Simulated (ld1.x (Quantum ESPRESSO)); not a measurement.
# Pseudopotential generation for Nd: ultrasoft, PBE

Aim: build the potential from the settings below, then test how well it stands in for the atom: other configurations, scattering, ghost states and the plane-wave cutoff that it needs.

Method: ld1.x (Quantum ESPRESSO) 7.5, PBE, scalar-relativistic.

**1. The atom and the settings**

The settings as typed:

- element: neodymium (Nd, Z = 60)
- type: ultrasoft
- frozen core: [Kr] 4d10
- valence charge: 14
- reference configuration: 4f4 5s2 5p6 5d0 6s2 6p0
- partial waves: 5s (bound): rcut 1.90, rcutus 2.05 bohr; 6s (bound): rcut 1.90, rcutus 2.05 bohr; 5p (bound): rcut 2.50, rcutus 3.15 bohr; 6p (bound, empty): rcut 2.50, rcutus 3.15 bohr; 5d (bound, empty): rcut 2.00, rcutus 2.35 bohr; 5d channel at 0.5 Ry: rcut 2.00, rcutus 2.35 bohr; 4f (bound): rcut 1.65, rcutus 1.75 bohr; 4f channel at 0.55 Ry: rcut 1.65, rcutus 1.75 bohr
- local potential: all-electron potential smoothed inside 3.15 bohr (lloc = -2)
- core correction: Bessel-smoothed model core inside 0.80 bohr
- augmentation charge: built from norm-conserving waves at rcut, not smoothed further

The nodes and maxima of the atom's own shells, from an earlier all-electron run, set the scale for the radii.

All-electron outer shells of the reference configuration (PBE, scalar-relativistic, ld1.x):

```csv
shell,level (eV),outermost node (bohr),outermost maximum (bohr)
4p,-225.97,0.32,0.59
4d,-116.67,0.29,0.62
5s,-40.46,0.72,1.32
5p,-22.09,0.77,1.50
6s,-3.50,1.77,3.78
5d,-1.92,0.88,2.24
4f,-1.75,–,0.67
6p,-1.23,2.14,5.04
```

**2. Generating the potential**

File Nd.in:

```
 &input
   title='Nd', zed=60., rel=1, dft='PBE', iswitch=3,
   config='[Xe] 4f4 5d0 6s2 6p0',
   nld=4, rlderiv=3.40, eminld=-5.0, emaxld=5.0, deld=0.02
 /
 &inputp
   pseudotype=3, tm=.true., lloc=-2, rcloc=3.15,
   nlcc=.true., new_core_ps=.true., rcore=0.80,
   file_pseudopw='Nd.UPF', file_wfcaegen='ae.wfc', file_wfcncgen='nc.wfc', file_beta='beta', file_chi='chi', file_wfcusgen='us.wfc'
 /
8
5S  1  0   2.00   0.00  1.90  2.05  0.0
6S  2  0   2.00   0.00  1.90  2.05  0.0
5P  2  1   6.00   0.00  2.50  3.15  0.0
6P  3  1   0.00   0.00  2.50  3.15  0.0
5D  3  2   0.00   0.00  2.00  2.35  0.0
5D  3  2   0.00   0.50  2.00  2.35  0.0
4F  4  3   4.00   0.00  1.65  1.75  0.0
4F  4  3   0.00   0.55  1.65  1.75  0.0
 &test
   configts(1)='4f4 5s2 5p6 5d0 6s2 6p0'
 /
```

Run with:

```sh
$ ld1.x < Nd.in > Nd.out
```

Output in Nd.out (without the banner and most projector matrices):

```text
     Program LD1 v.7.5
     --------------------------- All-electron run ----------------------------

     Nd
     scalar relativistic calculation

     atomic number is 60.00
     dft =PBE   lsd =0 sic =0 latt =0  beta=0.20 tr2=1.0E-14
     Exchange-correlation= PBE
                           (   1   4   3   4   0   0   0)
     mesh =1257 r(mesh) = 100.04854 a.u. xmin = -7.00 dx = 0.01250
     1 Ry =  13.60569312 eV, c = 137.03599908

     n l     nl                  e(Ry)          e(Ha)          e(eV)
     1 0     1S 1( 2.00)     -3190.1189     -1595.0594    -43403.7785
     2 0     2S 1( 2.00)      -515.9784      -257.9892     -7020.2431
     2 1     2P 1( 6.00)      -461.2298      -230.6149     -6275.3515
     3 0     3S 1( 2.00)      -111.9436       -55.9718     -1523.0700
     3 1     3P 1( 6.00)       -94.6801       -47.3401     -1288.1884
     4 0     4S 1( 2.00)       -22.2614       -11.1307      -302.8824
     4 1     4P 1( 6.00)       -16.6084        -8.3042      -225.9694
     3 2     3D 1(10.00)       -70.7413       -35.3706      -962.4844
     5 0     5S 1( 2.00)        -2.9740        -1.4870       -40.4628
     5 1     5P 1( 6.00)        -1.6235        -0.8117       -22.0885
     4 2     4D 1(10.00)        -8.5754        -4.2877      -116.6739
     4 3     4F 1( 4.00)        -0.1287        -0.0644        -1.7511
     5 2     5D 1( 0.00)        -0.1409        -0.0705        -1.9173
     6 0     6S 1( 2.00)        -0.2574        -0.1287        -3.5017
     6 1     6P 1( 0.00)        -0.0905        -0.0453        -1.2318

     final scf error:  2.0E-15 reached in  33 iterations

     Etot =  -19247.976099 Ry,   -9623.988049 Ha, -261882.056035 eV

     Ekin =   20487.125564 Ry,   10243.562782 Ha,  278741.543393 eV
     Encl =  -46749.361189 Ry,  -23374.680594 Ha, -636057.462031 eV
     Eh   =    7458.516287 Ry,    3729.258143 Ha,  101478.283748 eV
     Exc  =    -444.256760 Ry,    -222.128380 Ha,   -6044.421145 eV

     normalization and overlap integrals

     s(1S/1S) =  1.000000  <r> =   0.0236  <r2> =    0.0008  r(max) =   0.0151
     s(2S/2S) =  1.000000  <r> =   0.1010  <r2> =    0.0120  r(max) =   0.0857
     s(2P/2P) =  1.000000  <r> =   0.0888  <r2> =    0.0096  r(max) =   0.0693
     s(3S/3S) =  1.000000  <r> =   0.2663  <r2> =    0.0810  r(max) =   0.2449
     s(3P/3P) =  1.000000  <r> =   0.2645  <r2> =    0.0811  r(max) =   0.2389
     s(4S/4S) =  1.000000  <r> =   0.6073  <r2> =    0.4161  r(max) =   0.5659
     s(4P/4P) =  1.000000  <r> =   0.6431  <r2> =    0.4703  r(max) =   0.5875
     s(3D/3D) =  1.000000  <r> =   0.2417  <r2> =    0.0688  r(max) =   0.1956
     s(5S/5S) =  1.000000  <r> =   1.4729  <r2> =    2.4409  r(max) =   1.3240
     s(5P/5P) =  1.000000  <r> =   1.7289  <r2> =    3.3995  r(max) =   1.5003
     s(4D/4D) =  1.000000  <r> =   0.7070  <r2> =    0.5802  r(max) =   0.6176
     s(4F/4F) =  1.000001  <r> =   1.1296  <r2> =    1.8440  r(max) =   0.6657
     s(5D/5D) =  1.000000  <r> =   3.3226  <r2> =   13.7749  r(max) =   2.2382
     s(6S/6S) =  1.000000  <r> =   4.4360  <r2> =   22.3352  r(max) =   3.7835
     s(6P/6P) =  1.000000  <r> =   6.1391  <r2> =   43.2793  r(max) =   5.0438

     ------------------------ End of All-electron run ------------------------

     --------------------- Generating US pseudopotential ---------------------

      Generating local potential from pseudized AE potential:
      Matching radius rcloc =   3.1500
      Enforcing V''(0)=0 (lloc=-2)

      Local pseudo, rcloc= 3.176 Estimated cut-off energy=     3.46 Ry

      Computing core charge for nlcc:

       r > 0.80 : true rho core
      Core charge pseudized with two Bessel functions
      Integrated core pseudo-charge :  27.01

      Wfc   5S  rcut= 1.879  Using Troullier-Martins method
      Wfc-us  5S rcutus= 2.025  Estimated cut-off energy=    12.88 Ry

      Wfc   6S  rcut= 1.879  Using Troullier-Martins method
      Wfc-us  6S rcutus= 2.025  Estimated cut-off energy=    24.08 Ry

      Wfc   5P  rcut= 2.474  Using Troullier-Martins method
      Wfc-us  5P rcutus= 3.176  Estimated cut-off energy=     8.68 Ry

      Wfc   6P  rcut= 2.474  Using Troullier-Martins method
      Wfc-us  6P rcutus= 3.176  Estimated cut-off energy=    16.28 Ry

      Wfc   5D  rcut= 1.975  Using Troullier-Martins method
      Wfc-us  5D rcutus= 2.353  Estimated cut-off energy=    20.11 Ry

      Wfc   5D  rcut= 1.975  Using Troullier-Martins method
      Wfc-us  5D rcutus= 2.353  Estimated cut-off energy=    21.62 Ry

      Wfc   4F  rcut= 1.658  Using Troullier-Martins method
      Wfc-us  4F rcutus= 1.743  Estimated cut-off energy=    52.22 Ry

      Wfc   4F  rcut= 1.658  Using Troullier-Martins method
      Wfc-us  4F rcutus= 1.743  Estimated cut-off energy=    73.82 Ry

     ------------------- End of pseudopotential generation -------------------

     [... the all-electron block is printed once more ...]


     Computing logarithmic derivative in   3.40221

       Warning: n=4, l=3 expected 0 nodes, found 1
       Setting wfc to zero for this iteration
       (This warning will only be printed once per wavefunction)

       Warning: n=1, l=0 expected 0 nodes, found 1
       Setting wfc to zero for this iteration
       (This warning will only be printed once per wavefunction)

       Warning: n=2, l=1 expected 0 nodes, found 1
       Setting wfc to zero for this iteration
       (This warning will only be printed once per wavefunction)

     Computing logarithmic derivative in   3.40221
     Computing the partial wave expansion
     R is outside the sphere for l=    0 j= 0.00
     R is outside the sphere for l=    0 j= 0.00
     R is outside the sphere for l=    1 j= 0.00
     R is outside the sphere for l=    1 j= 0.00
     R is outside the sphere for l=    2 j= 0.00
     R is outside the sphere for l=    2 j= 0.00
     R is outside the sphere for l=    3 j= 0.00
     R is outside the sphere for l=    3 j= 0.00

     ---------------------- Testing the pseudopotential ----------------------

     Nd
     scalar relativistic calculation

     atomic number is 60.00   valence charge is 14.00
     dft =PBE   lsd =0 sic =0 latt =0  beta=0.20 tr2=1.0E-14
     mesh =1257 r(mesh) = 100.04854 xmin = -7.00 dx = 0.01250

     n l     nl             e AE (Ry)        e PS (Ry)    De AE-PS (Ry)
     4 3     4F   1( 4.00)       -0.12871       -0.20929        0.08058  !
     1 0     5S   1( 2.00)       -2.97396       -3.04822        0.07426  !
     2 1     5P   1( 6.00)       -1.62347       -1.69344        0.06996  !
     3 2     5D   1( 0.00)       -0.14092       -0.18319        0.04228  !
     2 0     6S   1( 2.00)       -0.25737       -0.23661       -0.02076  !
     3 1     6P   1( 0.00)       -0.09054       -0.08719       -0.00335

     eps = 8.9E-15  iter = 31

     Etot =  -19247.976099 Ry,   -9623.988049 Ha, -261882.056035 eV
     Etotps =  -207.150081 Ry,    -103.575041 Ha,   -2818.420436 eV

     Ekin =      25.470771 Ry,      12.735385 Ha,     346.547488 eV
     Encl =    -200.837084 Ry,    -100.418542 Ha,   -2732.527736 eV
     Ehrt =      99.409650 Ry,      49.704825 Ha,    1352.537186 eV
     Ecxc =    -112.971339 Ry,     -56.485670 Ha,   -1537.053373 eV
     (Ecc =     -92.837354 Ry,     -46.418677 Ha,   -1263.116553 eV)
     Epseu=     -18.222078 Ry,      -9.111039 Ha,    -247.924002 eV

     ---------------------- End of pseudopotential test ----------------------
```

It took 2.6 s on 1 thread of Neoverse-V1, shared host. This counts the later configuration tests of the new file too.

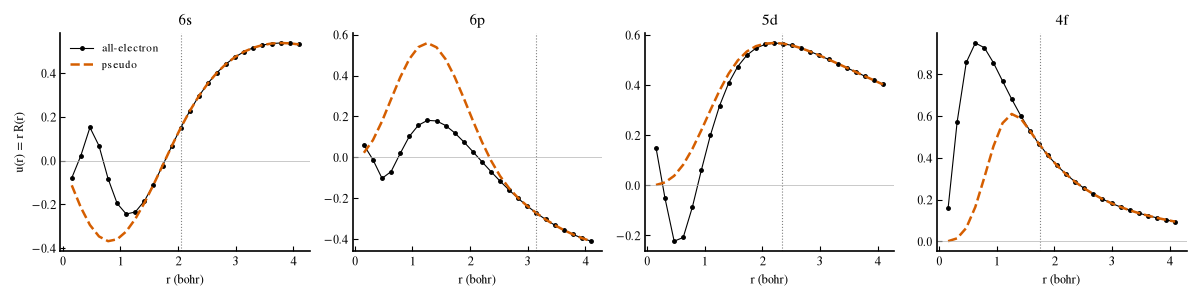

All-electron and pseudo partial waves (6s, 6p, 5d, 4f), with the matching radii dotted. The curves join 26 sampled radii, too few to resolve the innermost nodes.

**3. Transferability test**

File Nd.test.in:

```
 &input
   title='Nd', zed=60., rel=1, dft='PBE', iswitch=2,
   config='[Xe] 4f4 5d0 6s2 6p0'
 /
 &test
   file_pseudo='Nd.UPF', nconf=8,
   configts(1)='4f4 5s2 5p6 5d0 6s2 6p0',
   configts(2)='4f4 5s2 5p6 5d0 6s1 6p0',
   configts(3)='4f4 5s2 5p6 5d0 6s0 6p0',
   configts(4)='4f3 5s2 5p6 5d0 6s0 6p0',
   configts(5)='4f3 5s2 5p6 5d1 6s1 6p0',
   configts(6)='4f4 5s2 5p6 5d0.5 6s1.5 6p0',
   configts(7)='4f4 5s2 5p6 5d0 6s1 6p1',
   configts(8)='4f3 5s2 5p6 5d1 6s2 6p0'
 /
```

Run with:

```sh
$ ld1.x < Nd.test.in > Nd.test.out
```

Nd.test.out, the pseudopotential blocks, each with the warnings that came before it:

```text
     Warning: n=1, l=0 expected 0 nodes, found 1
     Warning: n=2, l=1 expected 0 nodes, found 1
     Warning: n=4, l=3 expected 0 nodes, found 1
     ---------------------- Testing the pseudopotential ----------------------

     Nd
     scalar relativistic calculation

     atomic number is 60.00   valence charge is 14.00
     dft =PBE   lsd =0 sic =0 latt =0  beta=0.20 tr2=1.0E-14
     mesh =1257 r(mesh) = 100.04854 xmin = -7.00 dx = 0.01250

     n l     nl             e AE (Ry)        e PS (Ry)    De AE-PS (Ry)
     4 3     4F   1( 4.00)       -0.12871       -0.20929        0.08058  !
     1 0     5S   1( 2.00)       -2.97396       -3.04822        0.07426  !
     2 1     5P   1( 6.00)       -1.62347       -1.69344        0.06996  !
     3 2     5D   1( 0.00)       -0.14092       -0.18319        0.04228  !
     2 0     6S   1( 2.00)       -0.25737       -0.23661       -0.02076  !
     3 1     6P   1( 0.00)       -0.09054       -0.08719       -0.00335

     eps = 8.9E-15  iter = 31

     Etot =  -19247.976098 Ry,   -9623.988049 Ha, -261882.056035 eV
     Etotps =  -207.150081 Ry,    -103.575041 Ha,   -2818.420436 eV

     Ekin =      25.470771 Ry,      12.735385 Ha,     346.547488 eV
     Encl =    -200.837084 Ry,    -100.418542 Ha,   -2732.527736 eV
     Ehrt =      99.409650 Ry,      49.704825 Ha,    1352.537186 eV
     Ecxc =    -112.971339 Ry,     -56.485670 Ha,   -1537.053373 eV
     (Ecc =     -92.837354 Ry,     -46.418677 Ha,   -1263.116553 eV)
     Epseu=     -18.222078 Ry,      -9.111039 Ha,    -247.924002 eV

     ---------------------- End of pseudopotential test ----------------------

     ---------------------- Testing the pseudopotential ----------------------

     Nd
     [...]
     n l     nl             e AE (Ry)        e PS (Ry)    De AE-PS (Ry)
     4 3     4F   1( 4.00)       -0.56207       -0.61072        0.04864  !
     1 0     5S   1( 2.00)       -3.41257       -3.45173        0.03916  !
     2 1     5P   1( 6.00)       -2.06109       -2.09634        0.03524  !
     3 2     5D   1( 0.00)       -0.53759       -0.56277        0.02518  !
     2 0     6S   1( 1.00)       -0.60255       -0.55093       -0.05162  !
     3 1     6P   1( 0.00)       -0.38499       -0.35083       -0.03416  !

     eps = 2.7E-15  iter = 21

     Etot =  -19247.549946 Ry,   -9623.774973 Ha, -261876.257938 eV
     Etotps =  -206.759217 Ry,    -103.379609 Ha,   -2813.102461 eV
     dEtot_ae =       0.426152 Ry
     dEtot_ps =       0.390864 Ry,   Delta E=       0.035288 Ry

     [...]
     ---------------------- End of pseudopotential test ----------------------

     ---------------------- Testing the pseudopotential ----------------------

     Nd
     [...]
     n l     nl             e AE (Ry)        e PS (Ry)    De AE-PS (Ry)
     4 3     4F   1( 4.00)       -1.07123       -1.11261        0.04138  !
     1 0     5S   1( 2.00)       -3.92700       -3.94399        0.01699  !
     2 1     5P   1( 6.00)       -2.57111       -2.58116        0.01005  !
     3 2     5D   1( 0.00)       -0.99726       -0.99960        0.00234
     2 0     6S   1( 0.00)       -0.98448       -0.92225       -0.06223  !
     3 1     6P   1( 0.00)       -0.70745       -0.62679       -0.08066  !

     eps = 7.1E-15  iter = 12

     Etot =  -19246.757139 Ry,   -9623.378569 Ha, -261865.471244 eV
     Etotps =  -206.031218 Ry,    -103.015609 Ha,   -2803.197528 eV
     dEtot_ae =       1.218960 Ry
     dEtot_ps =       1.118863 Ry,   Delta E=       0.100096 Ry

     [...]
     ---------------------- End of pseudopotential test ----------------------

     BEWARE! Errors in PS-KS equations
     Warning: n=2, l=0 expected 1 nodes, found 4
     Warning: n=3, l=1 expected 1 nodes, found 3
     Warning: n=3, l=2 expected 0 nodes, found 3
     ---------------------- Testing the pseudopotential ----------------------

     Nd
     [...]
     n l     nl             e AE (Ry)        e PS (Ry)    De AE-PS (Ry)
     4 3     4F   1( 3.00)       -2.26253       -2.26253        0.00000
     1 0     5S   1( 2.00)       -4.95712       -5.16133        0.20422  !
     2 1     5P   1( 6.00)       -3.53154       -3.53154        0.00000
     3 2     5D   1( 0.00)       -1.77290       -1.77290        0.00000
     2 0     6S   1( 0.00)       -1.56798       -1.56798        0.00000
     3 1     6P   1( 0.00)       -1.21126       -1.21126        0.00000

     eps = 9.1E-30  iter =  5

     Etot =  -19245.107187 Ry,   -9622.553593 Ha, -261843.022501 eV
     Etotps =  -131.136838 Ry,     -65.568419 Ha,   -1784.207573 eV
     dEtot_ae =       2.868912 Ry
     dEtot_ps =      76.013243 Ry,   Delta E=     -73.144332 Ry

     [...]
     ---------------------- End of pseudopotential test ----------------------
```

5 tests gave no usable energy difference (4f3 5s2 5p6 5d0 6s0 6p0; 4f3 5s2 5p6 5d1 6s1 6p0; 4f4 5s2 5p6 5d0.5 6s1.5 6p0; 4f4 5s2 5p6 5d0 6s1 6p1; others); the test run stopped with "negative rho".

The tests as a table, with energies relative to 4f4 5s2 5p6 5d0 6s2 6p0.

| valence configuration | charge | ΔE all-electron (eV) | error AE − PS (meV) |
| --- | --- | --- | --- |
| 4f4 5s2 5p6 5d0 6s1 6p0 | +1 | 5.798 | +480 |
| 4f4 5s2 5p6 5d0 6s0 6p0 | +2 | 16.585 | +1362 |

**4. Logarithmic derivatives**

Taken from the files of the generation run. The phase is arctan(r·u′/u) with u = r·R, unwrapped, with energies in Ry. A pole is an energy at which the radial function vanishes at the test radius. The pseudo phase is shifted by a multiple of π to meet the all-electron one at the reference energy. Levels narrower than the energy grid can be missing from the poles. The last column is the largest difference on the grid between −1 and +1 Ry.

```tsv
channel	radius (bohr)	reference (Ry)	poles AE	poles PS	window around the reference with phases within 0.05 rad (Ry)	largest difference near zero (rad)
s	3.40	-0.26	-2.95, 1.60	-3.02, 0.94, 3.65	not even at the reference energy	0.675
p	3.40	-0.09	-1.54, 2.60	-1.60, 0.90	not even at the reference energy	0.667
d	3.40	-0.14	0.39, 4.42	0.32, 4.41	not even at the reference energy	0.300
f	3.40	-0.13	-0.10, 2.62	-0.18, 0.37, 4.57	not even at the reference energy	3.022
```

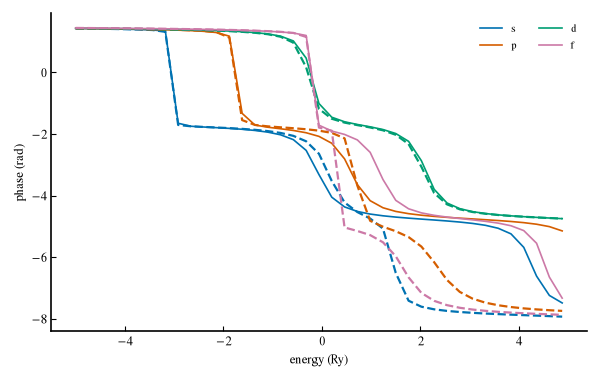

Phases by channel: all-electron solid, pseudo dashed.

**5. Plane-wave convergence, by spherical Bessel functions**

A separate test, outside the generator: the pseudo-atom's Hamiltonian at the reference potential is diagonalised in spherical Bessel functions j_l(qr) that vanish at 20 bohr, with q² up to the cutoff.

Even at 400 Ry an occupied level stays 251 mRy from its reference, so no cutoffs are read; the levels have long settled, so the basis size isn't the cause: the level found isn't the valence state, or the test fails for this file. The ghost test is not conclusive.

**6. What came out**

| quantity | value |
| --- | --- |
| cutoffs | not determined |
| bound ghosts | not determined |
| largest miss of a reference level | 1096 meV (4f) |
| largest test error (AE − PS) | +1362 meV, for 4f4 5s2 5p6 5d0 6s0 6p0 (5 tests unsolved) |
| largest phase difference near zero energy, channels read | 3.022 rad |
| lowest eigenvalue of the overlap (Bessel basis) | 0.080 (p) |

In words: Already in the reference configuration the 4f level is off by 1096 meV. By total energies transferability is poor: the largest error is 1362 meV on 16.6 eV, for 4f4 5s2 5p6 5d0 6s0 6p0. The test run broke off, so later configurations gave nothing; the verdict rests on few tests. Even at 400 Ry an occupied level stays 251 mRy from its reference, so no cutoffs are read; the levels have long settled, so the basis size isn't the cause: the level found isn't the valence state, or the test fails for this file. Ghosts could not be judged. Near zero energy the largest phase difference among the channels read is 3.02 rad, in the f channel. A step near π is an extra or missing state, not a misfit of shape. In the p channel the atom's pole at 2.60 Ry sits lower, at 0.90 Ry, in the pseudo curve. The pseudo curves have a pole with no partner nearby in the atom's: f at 0.37 Ry. At positive energy that is a spurious or a displaced resonance. All of this concerns the isolated atom, not yet a solid.
